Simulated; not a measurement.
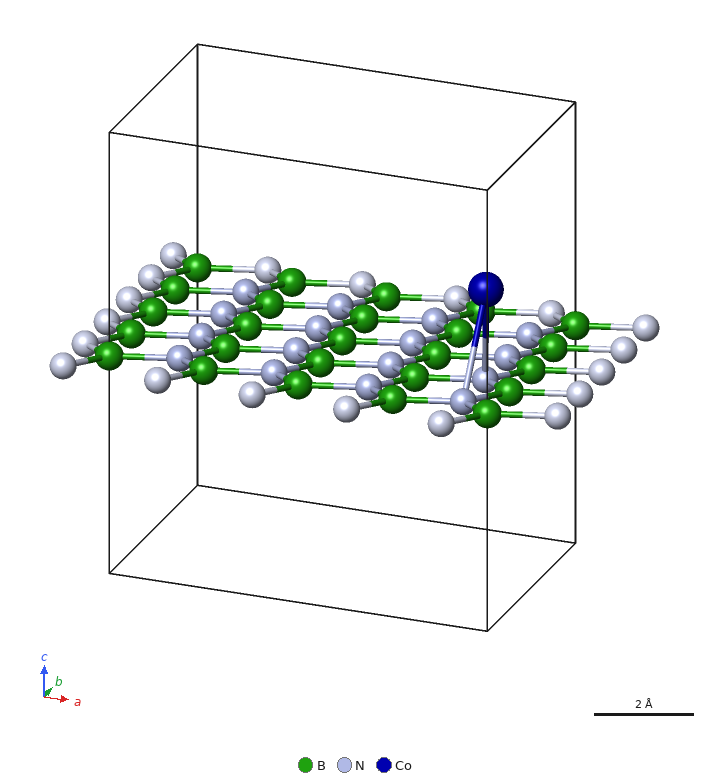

*The starting structure (ball-and-stick view of the cell of the calculation, with the vacuum cut short, seen slightly off an axis; neighbours outside the cell are drawn fainter).*

## Run report: CoB16N16, geometry relaxation (part 1 of 2)

CoB16N16 (slab, 33 atoms in the cell), computed with DFT PBE, scalar-relativistic, plane waves, PAW, spin-polarised.

It belongs to a series of runs on one base structure; here: end point B relaxed. Figures and captions count atoms from 1; the log counts them from 0 in places.

### The input
```yaml
crystal:
  lattice:
    - [10.04, 0.0, 0.0]
    - [-5.02, 8.694895, 0.0]
    - [0.0, 0.0, 12.0]
  atoms:
    - { symbol: B, position: [0.0, 0.0, 0.08333333] }
    - { symbol: "N", position: [0.16666667, 0.08333333, 0.08333333] }
    - { symbol: B, position: [0.0, 0.25, 0.08333333] }
    - { symbol: "N", position: [0.16666667, 0.33333334, 0.08333333] }
    - { symbol: B, position: [0.0, 0.5, 0.08333333] }
    - { symbol: "N", position: [0.16666667, 0.58333334, 0.08333333] }
    - { symbol: B, position: [0.0, 0.75, 0.08333333] }
    - { symbol: "N", position: [0.16666667, 0.83333334, 0.08333333] }
    - { symbol: B, position: [0.25, 0.0, 0.08333333] }
    - { symbol: "N", position: [0.41666667, 0.08333333, 0.08333333] }
    - { symbol: B, position: [0.25, 0.25, 0.08333333] }
    - { symbol: "N", position: [0.41666667, 0.33333334, 0.08333333] }
    - { symbol: B, position: [0.25, 0.5, 0.08333333] }
    - { symbol: "N", position: [0.41666667, 0.58333334, 0.08333333] }
    - { symbol: B, position: [0.25, 0.75, 0.08333333] }
    - { symbol: "N", position: [0.41666667, 0.83333334, 0.08333333] }
    - { symbol: B, position: [0.5, 0.0, 0.08333333] }
    - { symbol: "N", position: [0.66666667, 0.08333333, 0.08333333] }
    - { symbol: B, position: [0.5, 0.25, 0.08333333] }
    - { symbol: "N", position: [0.66666667, 0.33333334, 0.08333333] }
    - { symbol: B, position: [0.5, 0.5, 0.08333333] }
    - { symbol: "N", position: [0.66666667, 0.58333334, 0.08333333] }
    - { symbol: B, position: [0.5, 0.75, 0.08333333] }
    - { symbol: "N", position: [0.66666667, 0.83333334, 0.08333333] }
    - { symbol: B, position: [0.75, 0.0, 0.08333333] }
    - { symbol: "N", position: [0.91666667, 0.08333333, 0.08333333] }
    - { symbol: B, position: [0.75, 0.25, 0.08333333] }
    - { symbol: "N", position: [0.91666667, 0.33333334, 0.08333333] }
    - { symbol: B, position: [0.75, 0.5, 0.08333333] }
    - { symbol: "N", position: [0.91666667, 0.58333334, 0.08333333] }
    - { symbol: B, position: [0.75, 0.75, 0.08333333] }
    - { symbol: "N", position: [0.91666667, 0.83333334, 0.08333333] }
    - { symbol: Co, position: [0.94444445, 0.22222222, 0.2575], spin: 1.0 }
magnetization:
  spin_polarized: true
basis:
  ecutwfc: 420.0
kpoints:
  mp_grid: { grid: [2, 2, 1] }
hamiltonian:
  xc: pbe
scf:
  occupations: { method: gaussian, width: 0.05 }
  lower_state_search: "off"
relax:
  f_tol: 0.03
  max_steps: 60
  adjacent_minimum: "off"
```

Command:
```bash
dft run input.yaml --threads 4 --pin off --max-ram 10240MiB --backend cpu --events-out ev --progress --plain --runs-dir out
```

### Log
```
Engine: dft, aarch64-unknown-linux-gnu
Pseudopotentials: kind: paw
Pseudopotential: B, paw, valence charge 3, recommended cutoff 420 eV (normal), B.paw
Pseudopotential: N, paw, valence charge 5, recommended cutoff 420 eV (normal), N.paw
Pseudopotential: Co, paw, valence charge 17, recommended cutoff 420 eV (normal), Co.paw
Functional definition: PBE
  parameter kappa = 0.804
  parameter beta = 0.06672455060314922
  exchange = pbe_x(kappa = kappa, mu = beta*pi^2/3)
  correlation = pbe_c(beta = beta)
Crystal: 33 atoms, lattice volume = 1047.561 Å³
Basis set: ecut = 420 eV, 20465 PW (Γ), exchange–correlation on 144×144×162 points (8 copies of the dense FFT grid, shifted against one another)
Bands: 106, of which v1, the nominal top of the filled ones, is band 73 counted from 1 (72 counted from 0)
Symmetry: 2 space group operations
Space group: Cm (ITA 8), of the structure as read, at distance tolerance 1.0e-4 Å
Magnetic group: BNS 8.32 (UNI 39), of the structure as read, at distance tolerance 1.0e-4 Å
k-points: 3 of 4
Non-local potential: B, projectors of the file, l = 0: 2, l = 1: 2, l = 2: 1
Non-local potential: N, projectors of the file, l = 0: 2, l = 1: 2, l = 2: 1
Non-local potential: Co, projectors of the file, l = 0: 3, l = 1: 2, l = 2: 3, l = 3: 1
PAW form: soft (Blöchl's): semilocal exchange-correlation on the pseudo side does not see the compensation charge
PAW one-centre angular grid: B, 110 points (default); XC on 64 Gauss nodes
PAW one-centre angular grid: N, 110 points (default); XC on 64 Gauss nodes
PAW one-centre angular grid: Co, 590 points (default); XC on 64 Gauss nodes
Initial density: superposition of atomic densities (neutral atoms: chi_scale 0, normalization atom)
Starting moments: Σ|m| = 1 μB on 1 of 33 sites
Initial wavefunctions: pseudopotential atomic-orbital guess
Functional: x = pbe(κ = 0.804, μ = 0.2195149727645171), c = pbe(β = 0.06672455060314922)
SCF iter   1: F=—  HF=-13831.352512 eV  |F-HF|=—  |Δ(HF+E_count)|=         —  Δρ=4.94e-2 (↑4.94e-2 ↓4.84e-2)  dr2=9.72e1  dr2_m=2.29e-1  M=1.000 μB ∫|m|=1.098 μB  β_m=1.00  ethr=3.10e-3  ⟨swp⟩=9.0  Hψ=3505  notcnv=0  defer=34
preconditioner: auto → LDOS  [metal: Δε(μ)=0.044 eV  Ē_g=15.921 eV  σ=0.050 eV  W_gap=0.46  n_scr=120 (ndim 8)  ℏωp=13.4 eV  f_vac=0.617  D(μ)=18.76/eV (n_scr^D=108)]
spin=Collinear: LDOS preconditioning applied to the charge; magnetization (m = ρ↑ − ρ↓) channel mixes plain (no charge-response kernel on spin).
SCF iter   2: F=—  HF=-13805.368929 eV  |F-HF|=—  |Δ(HF+E_count)|=    2.60e1  Δρ=2.39e-2 (↑2.37e-2 ↓2.39e-2)  dr2=2.13e1  dr2_m=1.38e-1  M=1.000 μB ∫|m|=1.217 μB  β_m=1.00  ethr=3.10e-3  ⟨swp⟩=4.0  Hψ=1640  notcnv=0  defer=162
preconditioner: auto → Resta (q_TF=auto, 1.962 Å⁻¹)  ε∞=1.8  [insulator: Δε(μ)=0.135 eV  Ē_g=14.643 eV  σ=0.050 eV  W_gap=0.94  n_scr=120 (ndim 8)  ℏωp=13.4 eV  f_vac=0.628  D(μ)=3.32/eV (n_scr^D=8)  ε∞_Penn≈1.8  vacuum switching on, ρ_ref=1.6e-2 e/Å³]
spin=Collinear: Resta preconditioning applied to the charge; magnetization (m = ρ↑ − ρ↓) channel mixes plain (no charge-response kernel on spin).
SCF iter   3: F=—  HF=-13802.007657 eV  |F-HF|=—  |Δ(HF+E_count)|=    3.36e0  Δρ=5.83e-2 (↑1.38e-2 ↓5.83e-2)  dr2=3.51e1  dr2_m=6.34e0  M=3.000 μB ∫|m|=3.192 μB  β_m=1.00  ethr=3.10e-3  ⟨swp⟩=3.7  Hψ=1272  notcnv=0  defer=158
SCF iter   4: F=—  HF=-13799.687576 eV  |F-HF|=—  |Δ(HF+E_count)|=    2.32e0  Δρ=4.06e-2 (↑1.36e-2 ↓4.06e-2)  dr2=1.09e1  dr2_m=5.64e0  M=1.001 μB ∫|m|=1.143 μB  β_m=0.30  ethr=3.10e-3  ⟨swp⟩=3.7  Hψ=1264  notcnv=0  defer=156
SCF iter   5: F=—  HF=-13799.442166 eV  |F-HF|=—  |Δ(HF+E_count)|=   2.45e-1  Δρ=8.38e-3 (↑5.54e-3 ↓8.38e-3)  dr2=4.09e-1  dr2_m=2.72e-1  M=2.996 μB ∫|m|=3.057 μB  β_m=0.30  ethr=3.10e-3  ⟨swp⟩=3.2  Hψ=820  notcnv=0  defer=152
SCF iter   6: F=—  HF=-13799.817221 eV  |F-HF|=—  |Δ(HF+E_count)|=   3.75e-1  Δρ=5.35e-3 (↑3.61e-3 ↓5.35e-3)  dr2=1.30e-1  dr2_m=1.21e-1  M=3.000 μB ∫|m|=3.070 μB  β_m=1.00  ethr=2.82e-4  ⟨swp⟩=3.2  Hψ=1237  notcnv=0  defer=152
SCF iter   7: F=—  HF=-13800.120733 eV  |F-HF|=—  |Δ(HF+E_count)|=   3.04e-1  Δρ=1.25e-3 (↑8.13e-4 ↓1.25e-3)  dr2=1.37e-2  dr2_m=2.51e-3  M=3.000 μB ∫|m|=3.089 μB  β_m=1.00  ethr=8.99e-5  ⟨swp⟩=4.2  Hψ=1024  notcnv=0  defer=152
SCF iter   8: F=—  HF=-13800.190518 eV  |F-HF|=—  |Δ(HF+E_count)|=   6.98e-2  Δρ=5.92e-4 (↑3.86e-4 ↓5.92e-4)  dr2=5.85e-3  dr2_m=2.15e-4  M=3.000 μB ∫|m|=3.096 μB  β_m=1.00  ethr=9.47e-6  ⟨swp⟩=2.0  Hψ=1202  notcnv=0  defer=156
SCF iter   9: F=—  HF=-13800.222094 eV  |F-HF|=—  |Δ(HF+E_count)|=   3.16e-2  Δρ=2.75e-4 (↑1.18e-4 ↓2.75e-4)  dr2=1.29e-3  dr2_m=9.94e-5  M=3.000 μB ∫|m|=3.099 μB  β_m=1.00  ethr=4.04e-6  ⟨swp⟩=2.0  Hψ=944  notcnv=0  defer=156
SCF iter  10: F=—  HF=-13800.237942 eV  |F-HF|=—  |Δ(HF+E_count)|=   1.58e-2  Δρ=1.44e-4 (↑7.50e-5 ↓1.44e-4)  dr2=1.67e-4  dr2_m=4.23e-5  M=3.000 μB ∫|m|=3.099 μB  β_m=1.00  ethr=8.88e-7  ⟨swp⟩=2.0  Hψ=918  notcnv=0  defer=156
SCF iter  11: F=—  HF=-13800.246340 eV  |F-HF|=—  |Δ(HF+E_count)|=   8.40e-3  Δρ=1.01e-4 (↑6.02e-5 ↓1.01e-4)  dr2=4.02e-5  dr2_m=3.13e-5  M=3.000 μB ∫|m|=3.100 μB  β_m=0.30  ethr=1.15e-7  ⟨swp⟩=2.5  Hψ=933  notcnv=0  defer=156
Mixer restart at iter 11: flushing history
spin-set hold released at iteration 11 (site moments contracting): the magnetisation degrees of freedom join the quasi-Newton model from the next iteration; the mixer history was flushed
SCF iter  12: F=—  HF=-13800.250584 eV  |F-HF|=—  |Δ(HF+E_count)|=   4.24e-3  Δρ=1.39e-4 (↑7.15e-5 ↓1.39e-4)  dr2=3.95e-5  dr2_m=7.09e-5  M=3.000 μB ∫|m|=3.101 μB  β_m=0.65  ethr=2.78e-8  ⟨swp⟩=3.0  Hψ=1137  notcnv=0  defer=156
SCF iter  13: F=—  HF=-13800.255591 eV  |F-HF|=—  |Δ(HF+E_count)|=   5.01e-3  Δρ=1.36e-4 (↑8.15e-5 ↓1.36e-4)  dr2=6.13e-5  dr2_m=7.02e-5  M=3.000 μB ∫|m|=3.103 μB  β_m=0.82  ethr=2.72e-8  ⟨swp⟩=3.0  Hψ=1414  notcnv=0  defer=156
SCF iter  14: F=—  HF=-13800.255876 eV  |F-HF|=—  |Δ(HF+E_count)|=   2.85e-4  Δρ=2.13e-4 (↑1.32e-4 ↓2.13e-4)  dr2=7.81e-4  dr2_m=3.60e-5  M=3.000 μB ∫|m|=3.105 μB  β_m=0.82  ethr=2.72e-8  ⟨swp⟩=3.2  Hψ=1075  notcnv=0  defer=157
SCF iter  15: F=—  HF=-13800.255863 eV  |F-HF|=—  |Δ(HF+E_count)|=   1.33e-5  Δρ=1.18e-4 (↑7.28e-5 ↓1.18e-4)  dr2=1.62e-4  dr2_m=1.99e-5  M=3.000 μB ∫|m|=3.103 μB  β_m=0.90  ethr=2.72e-8  ⟨swp⟩=3.7  Hψ=985  notcnv=0  defer=158
SCF iter  16: F=—  HF=-13800.256007 eV  |F-HF|=—  |Δ(HF+E_count)|=   1.44e-4  Δρ=6.53e-5 (↑4.27e-5 ↓6.53e-5)  dr2=7.01e-5  dr2_m=7.85e-6  M=3.000 μB ∫|m|=3.104 μB  β_m=0.82  ethr=2.72e-8  ⟨swp⟩=3.0  Hψ=936  notcnv=0  defer=158
SCF iter  17: F=-13800.256051 eV  HF=-13800.256055 eV  |F-HF|=4.17e-6  |Δ(HF+E_count)|=   4.83e-5  Δρ=3.27e-5 (↑1.55e-5 ↓3.27e-5)  dr2=9.18e-6  dr2_m=3.07e-6  M=3.000 μB ∫|m|=3.104 μB  ethr=1.55e-8  ⟨swp⟩=2.5  Hψ=2026  notcnv=0
SCF 1 converged in 17 iterations: F = -13800.256051 eV  dr2 = 9.18e-6
  greatest PAW one-centre occupation: 1.004 electrons in one spin orbital (limit 2), on the Co atom at site 32 (counted from 0), in its partial waves of l = 1
relax step   1: F+E_penalty+E_count = -13800.25605107 eV  Δ(F+E_penalty+E_count) = +0.000e0 eV  max|allowed force component| = 4.130e-1 eV/Å  Δτ_max = 0.0000 Å  (17 SCF iters, dr2 threshold 2.25e-5 eV, accepted)
Initial density: handed on by an earlier stage of this run
Starting moments: Σ|m| = 1 μB on 1 of 33 sites; this step starts from the density that it was given
Initial wavefunctions: those handed on with the density
iter 1 solved again at ethr=1.54e-5 eV; its pass at ethr=3.10e-3 eV (dr2=2.23e-2 eV) is discarded
SCF iter   1: F=—  HF=-13800.258254 eV  |F-HF|=—  |Δ(HF+E_count)|=         —  Δρ=2.80e-3 (↑2.28e-3 ↓2.80e-3)  dr2=2.29e-2  dr2_m=4.77e-2  M=3.000 μB ∫|m|=3.106 μB  β_m=0.30  ethr=1.54e-5  ⟨swp⟩=2.0  Hψ=2267  notcnv=0  defer=162
[...]
preconditioner: auto → Resta (q_TF=auto, 1.962 Å⁻¹)  ε∞=2.0  [insulator: Δε(μ)=0.967 eV  Ē_g=13.459 eV  σ=0.050 eV  W_gap=1.00  n_scr=120 (ndim 8)  ℏωp=13.4 eV  f_vac=0.656  D(μ)=0.00/eV (n_scr^D=0)  ε∞_Penn≈2.0  vacuum switching on, ρ_ref=1.3e-2 e/Å³]
spin=Collinear: Resta preconditioning applied to the charge; magnetization (m = ρ↑ − ρ↓) channel mixes plain (no charge-response kernel on spin).
relax step   2: F+E_penalty+E_count = -13800.28137374 eV  Δ(F+E_penalty+E_count) = -2.532e-2 eV  max|allowed force component| = 2.504e-1 eV/Å  Δτ_max = 0.0364 Å  (9 SCF iters, dr2 threshold 1.07e-5 eV, accepted)
preconditioner: auto → Resta (q_TF=auto, 1.962 Å⁻¹)  ε∞=2.0  [insulator: Δε(μ)=0.930 eV  Ē_g=13.372 eV  σ=0.050 eV  W_gap=1.00  n_scr=120 (ndim 8)  ℏωp=13.4 eV  f_vac=0.656  D(μ)=0.00/eV (n_scr^D=0)  ε∞_Penn≈2.0  vacuum switching on, ρ_ref=1.3e-2 e/Å³]
spin=Collinear: Resta preconditioning applied to the charge; magnetization (m = ρ↑ − ρ↓) channel mixes plain (no charge-response kernel on spin).
relax step   3: F+E_penalty+E_count = -13800.29309383 eV  Δ(F+E_penalty+E_count) = -1.172e-2 eV  max|allowed force component| = 7.662e-2 eV/Å  Δτ_max = 0.0759 Å  (10 SCF iters, dr2 threshold 3.92e-6 eV, accepted)
preconditioner: auto → Resta (q_TF=auto, 1.962 Å⁻¹)  ε∞=2.0  [insulator: Δε(μ)=0.961 eV  Ē_g=13.352 eV  σ=0.050 eV  W_gap=1.00  n_scr=120 (ndim 8)  ℏωp=13.4 eV  f_vac=0.657  D(μ)=0.00/eV (n_scr^D=0)  ε∞_Penn≈2.0  vacuum switching on, ρ_ref=1.3e-2 e/Å³]
spin=Collinear: Resta preconditioning applied to the charge; magnetization (m = ρ↑ − ρ↓) channel mixes plain (no charge-response kernel on spin).
relax step   4: F+E_penalty+E_count = -13800.30106542 eV  Δ(F+E_penalty+E_count) = -7.972e-3 eV  max|allowed force component| = 1.056e-1 eV/Å  Δτ_max = 0.0845 Å  (11 SCF iters, accepted)
preconditioner: auto → Resta (q_TF=auto, 1.962 Å⁻¹)  ε∞=2.0  [insulator: Δε(μ)=0.818 eV  Ē_g=13.359 eV  σ=0.050 eV  W_gap=1.00  n_scr=120 (ndim 8)  ℏωp=13.4 eV  f_vac=0.658  D(μ)=0.00/eV (n_scr^D=0)  ε∞_Penn≈2.0  vacuum switching on, ρ_ref=1.3e-2 e/Å³]
spin=Collinear: Resta preconditioning applied to the charge; magnetization (m = ρ↑ − ρ↓) channel mixes plain (no charge-response kernel on spin).
relax step   5: F+E_penalty+E_count = -13800.32195964 eV  Δ(F+E_penalty+E_count) = -2.089e-2 eV  max|allowed force component| = 1.174e-1 eV/Å  Δτ_max = 0.1969 Å  (12 SCF iters, dr2 threshold 1.04e-6 eV, accepted)
preconditioner: auto → Resta (q_TF=auto, 1.962 Å⁻¹)  ε∞=2.0  [insulator: Δε(μ)=0.765 eV  Ē_g=13.400 eV  σ=0.050 eV  W_gap=1.00  n_scr=120 (ndim 8)  ℏωp=13.4 eV  f_vac=0.659  D(μ)=0.00/eV (n_scr^D=0)  ε∞_Penn≈2.0  vacuum switching on, ρ_ref=1.3e-2 e/Å³]
spin=Collinear: Resta preconditioning applied to the charge; magnetization (m = ρ↑ − ρ↓) channel mixes plain (no charge-response kernel on spin).
  greatest PAW one-centre occupation: 1.003 electrons in one spin orbital (limit 2), on the Co atom at site 32 (counted from 0), in its partial waves of l = 1
relax step   6: F+E_penalty+E_count = -13800.34613779 eV  Δ(F+E_penalty+E_count) = -2.418e-2 eV  max|allowed force component| = 9.358e-2 eV/Å  Δτ_max = 0.1947 Å  (10 SCF iters, dr2 threshold 1.38e-5 eV, accepted)
preconditioner: auto → Resta (q_TF=auto, 1.962 Å⁻¹)  ε∞=2.0  [insulator: Δε(μ)=0.752 eV  Ē_g=13.435 eV  σ=0.050 eV  W_gap=1.00  n_scr=120 (ndim 8)  ℏωp=13.4 eV  f_vac=0.660  D(μ)=0.00/eV (n_scr^D=0)  ε∞_Penn≈2.0  vacuum switching on, ρ_ref=1.3e-2 e/Å³]
spin=Collinear: Resta preconditioning applied to the charge; magnetization (m = ρ↑ − ρ↓) channel mixes plain (no charge-response kernel on spin).
relax step   7: F+E_penalty+E_count = -13800.37401507 eV  Δ(F+E_penalty+E_count) = -2.788e-2 eV  max|allowed force component| = 8.689e-2 eV/Å  Δτ_max = 0.1951 Å  (11 SCF iters, dr2 threshold 5.56e-6 eV, accepted)
preconditioner: auto → Resta (q_TF=auto, 1.962 Å⁻¹)  ε∞=2.0  [insulator: Δε(μ)=0.695 eV  Ē_g=13.471 eV  σ=0.050 eV  W_gap=1.00  n_scr=120 (ndim 8)  ℏωp=13.4 eV  f_vac=0.661  D(μ)=0.00/eV (n_scr^D=0)  ε∞_Penn≈2.0  vacuum switching on, ρ_ref=1.3e-2 e/Å³]
spin=Collinear: Resta preconditioning applied to the charge; magnetization (m = ρ↑ − ρ↓) channel mixes plain (no charge-response kernel on spin).
relax step   8: F+E_penalty+E_count = -13800.39089138 eV  Δ(F+E_penalty+E_count) = -1.688e-2 eV  max|allowed force component| = 8.077e-2 eV/Å  Δτ_max = 0.1950 Å  (11 SCF iters, dr2 threshold 4.79e-6 eV, accepted)
preconditioner: auto → Resta (q_TF=auto, 1.962 Å⁻¹)  ε∞=2.0  [insulator: Δε(μ)=0.785 eV  Ē_g=13.457 eV  σ=0.050 eV  W_gap=1.00  n_scr=120 (ndim 8)  ℏωp=13.4 eV  f_vac=0.660  D(μ)=0.00/eV (n_scr^D=0)  ε∞_Penn≈2.0  vacuum switching on, ρ_ref=1.3e-2 e/Å³]
spin=Collinear: Resta preconditioning applied to the charge; magnetization (m = ρ↑ − ρ↓) channel mixes plain (no charge-response kernel on spin).
relax step   9: F+E_penalty+E_count = -13800.39426143 eV  Δ(F+E_penalty+E_count) = -3.370e-3 eV  max|allowed force component| = 1.050e-2 eV/Å  Δτ_max = 0.0344 Å  (8 SCF iters, dr2 threshold 5.62e-6 eV, accepted)
preconditioner: auto → Resta (q_TF=auto, 1.962 Å⁻¹)  ε∞=2.0  [insulator: Δε(μ)=0.796 eV  Ē_g=13.453 eV  σ=0.050 eV  W_gap=1.00  n_scr=120 (ndim 8)  ℏωp=13.4 eV  f_vac=0.661  D(μ)=0.00/eV (n_scr^D=0)  ε∞_Penn≈2.0  vacuum switching on, ρ_ref=1.3e-2 e/Å³]
spin=Collinear: Resta preconditioning applied to the charge; magnetization (m = ρ↑ − ρ↓) channel mixes plain (no charge-response kernel on spin).
relax step  10: F+E_penalty+E_count = -13800.39426463 eV  Δ(F+E_penalty+E_count) = -3.203e-6 eV  max|allowed force component| = 1.105e-2 eV/Å  Δτ_max = 0.0000 Å  (5 SCF iters, accepted)
```

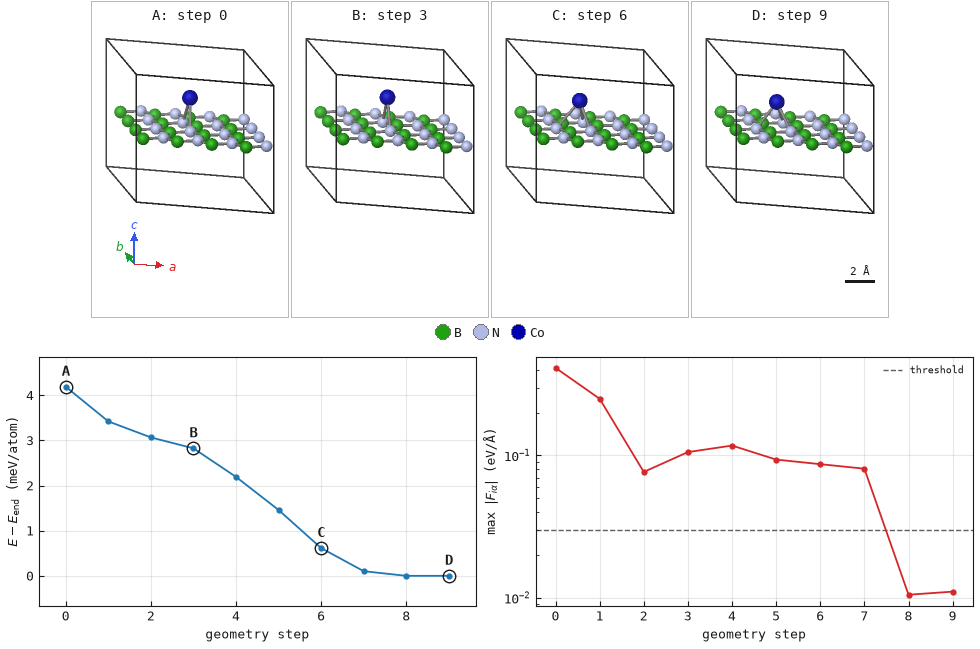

*Frames of the relaxation (ball-and-stick view of the cell of the calculation, with the vacuum cut short (origin shifted), seen slightly off an axis) above the curves, on which the letters mark them (the first geometry is step 0 here and step 1 in the log).*

The PBE relaxation behind this (33 atoms in its input) took 1.8 min of wall time on 4 threads of Arm Neoverse V2, with a peak memory of 2.5 GiB. The host was shared with other jobs. The program was a development build.
